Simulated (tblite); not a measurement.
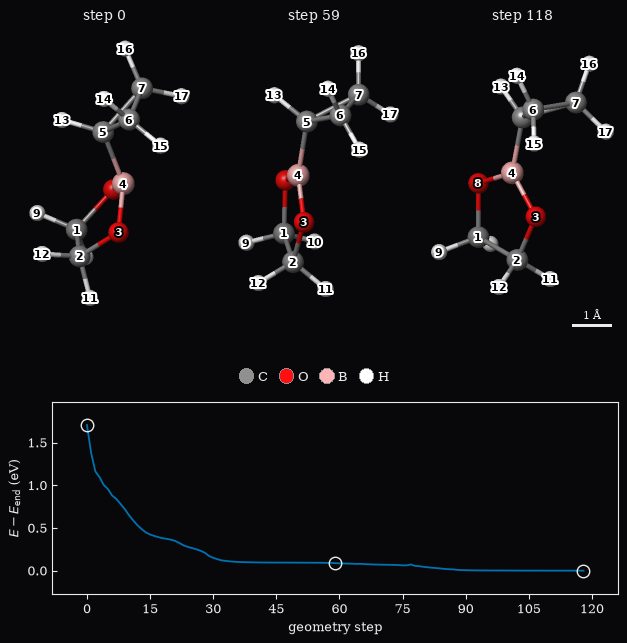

Frames of a relaxation of C5H9BO2, marked on the history of the run. The picture is a ball-and-stick view, seen from a free direction.

Method: GFN2-xTB geometry optimisation, gas phase (tblite 0.8.0). 

### What happens along the run?

After 118 geometry steps the energy has fallen by 1.706 eV. O8 moves most after the best rigid fit: 1.43 Å. By element the largest moves are O 1.43 Å, H 1.32 Å, B 0.80 Å, C 0.60 Å. Among the contacts that change: B4–O8 1.465 → 1.368 Å, O3–B4 1.452 → 1.370 Å, C7–H17 1.116 → 1.079 Å, C6–C7 1.518 → 1.486 Å. Bond angles that change, for instance: C1–O8–B4 100.4° → 109.1°, H14–C6–H15 122.4° → 114.2°, C2–O3–B4 101.0° → 109.1°. From step 0 to 59: O8 moves most (1.02 Å), energy −1.618 eV. From step 59 to 118: H atoms move most (0.91 Å), energy −0.088 eV.

```tsv
step	E − E(0), eV
0	0.0000
1	-0.3269
2	-0.5420
3	-0.6110
4	-0.7017
5	-0.7507
6	-0.8260
7	-0.8663
8	-0.9242
9	-0.9854
10	-1.0559
16	-1.2988
21	-1.3584
27	-1.4724
33	-1.5915
38	-1.6068
44	-1.6106
50	-1.6118
55	-1.6130
61	-1.6216
67	-1.6305
73	-1.6384
78	-1.6503
84	-1.6794
90	-1.6998
95	-1.7033
101	-1.7044
107	-1.7052
112	-1.7054
118	-1.7057
```

Run time: the GFN2-xTB geometry optimisation behind this (17 atoms in its input) took 2 s (wall time) on one thread of Intel Xeon at 2.5 GHz, with a peak memory of 0.18 GiB. The host was shared, so the time is rough.
